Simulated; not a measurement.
# C2H6BClO: the cost of one run

Computed with an electronic-structure code, Gaussian basis. Level: PBE0-D4, def2-SVP first, then def2-TZVP.

114 further runs of the same task are left out: 114 set aside as unsound or not needed.

**1. The starting structure**

The guess: 11 atoms, charge 0, spin multiplicity 1.

Atoms are counted from 1 here; the program's logs count them from 0.

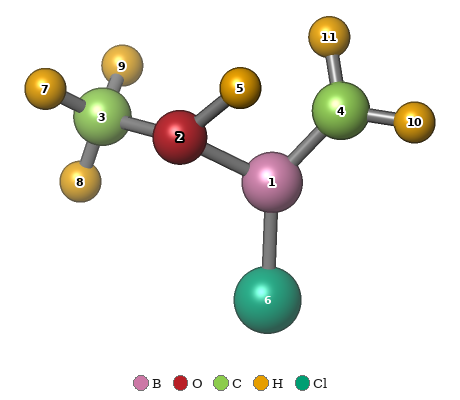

The starting geometry (boron pink, oxygen red, carbon green, hydrogen amber, chlorine teal); atoms are numbered from 1 in the order of the file.

As a file:

```xyz
11
charge 0, multiplicity 1
B    -0.5328    0.3623   -0.8618
O     0.6737    0.2964    0.0895
C     1.3645   -0.9053    0.4301
C    -1.5826    0.8807   -0.0038
H    -0.1572    0.9179    0.6828
Cl   -0.2073    0.1178   -2.5434
H     2.2060   -0.6484    1.0737
H     1.7268   -1.3631   -0.4899
H     0.7013   -1.6041    0.9450
H    -2.4515    1.4352   -0.3263
H    -1.7409    0.5107    1.0042
```

Distances that are to change: O2–H5 1.20 Å, B1–O2 1.54 Å, C4–H5 1.58 Å.

**2. Relaxing the guess with the reacting distances held**

The input, hold/in.yaml:

```yaml
crystal:
  periodic: [false, false, false]
  atoms:
    - {symbol: B, position_ang: [-0.532800, 0.362300, -0.861800]}
    - {symbol: O, position_ang: [0.673700, 0.296400, 0.089500]}
    - {symbol: C, position_ang: [1.364500, -0.905300, 0.430100]}
    - {symbol: C, position_ang: [-1.582600, 0.880700, -0.003800]}
    - {symbol: H, position_ang: [-0.157200, 0.917900, 0.682800]}
    - {symbol: Cl, position_ang: [-0.207300, 0.117800, -2.543400]}
    - {symbol: H, position_ang: [2.206000, -0.648400, 1.073700]}
    - {symbol: H, position_ang: [1.726800, -1.363100, -0.489900]}
    - {symbol: H, position_ang: [0.701300, -1.604100, 0.945000]}
    - {symbol: H, position_ang: [-2.451500, 1.435200, -0.326300]}
    - {symbol: H, position_ang: [-1.740900, 0.510700, 1.004200]}
basis:
  gaussian: {orbitals: def2-SVP}
hamiltonian: {xc: pbe0, dispersion: d4}
relax: {f_tol: 0.04, max_steps: 150, escape_saddle: false, constraints: [{distance: [1, 4]}, {distance: [0, 1]}, {distance: [3, 4]}]}
```

Launch:

```bash
$ dft run in.yaml --threads 4 --pin off --events-out ev --progress --plain --max-ram 9574MiB
```

Q: Estimate wall time and peak memory on 4 threads of Intel Xeon at 2.50GHz, shared host.

About 62 s, with a peak of 0.24 GiB.
